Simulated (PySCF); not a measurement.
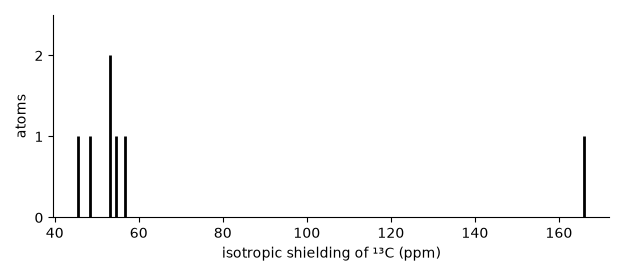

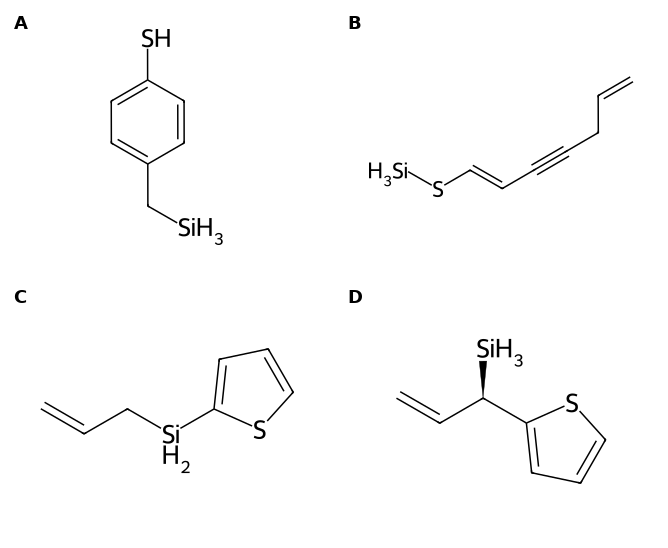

The sticks are computed shieldings of one of the molecules, for one fixed geometry (GFN2-xTB) with near-equal lines merged to their mean. Low shielding means a high chemical shift. Method: GIAO PBE0/pcSseg-1 NMR shielding, non-relativistic, gas phase (PySCF 2.14.0).

**Match the spectrum to a structure.**

A, `[SiH3]Cc1ccc(S)cc1`. Its 7 C atoms give lines at 45.6, 48.4, 53.2 (2 atoms), 54.6, 56.7, 166.0 ppm.

The geometry is semi-empirical. Around Si such bond lengths and angles can be off by a tenth of an ångström or more and by several degrees, and values that hang on the shape move with them.

Timing: 4 timed runs behind this (PBE0/pcSseg-1 NMR shielding; inputs of 19 atoms) took 79 to 82 s of wall time each, on one thread of Arm Neoverse N1. The hosts were shared with other jobs.
